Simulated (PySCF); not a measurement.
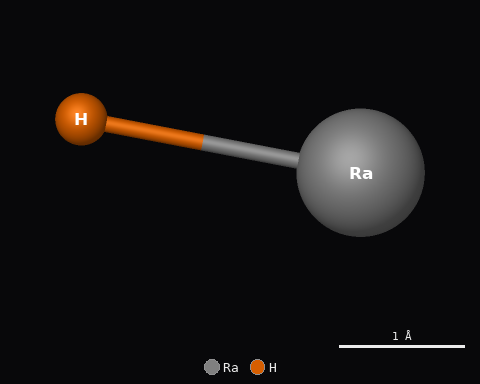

A diatomic species, drawn at its r2SCAN/jorge-DZP-DKH bond length. Charge +1, singlet. Program: PySCF 2.14.0; spin-free X2C-1e, Gaussian nucleus.

Give the equilibrium distance, the harmonic wavenumber and the dissociation energy to ground-configuration atoms with CCSD/jorge-DZP-DKH; MP2/jorge-DZP-DKH; r2SCAN/jorge-DZP-DKH.

The species is RaH⁺.

| level | r_e (Å) | ω_e (cm⁻¹) | D_e (eV) |
| --- | --- | --- | --- |
| CCSD/jorge-DZP-DKH | 2.287 | 1411 | 1.93 |
| MP2/jorge-DZP-DKH | 2.283 | 1436 | 1.76 |
| r2SCAN/jorge-DZP-DKH | 2.276 | 1397 | 0.56 |
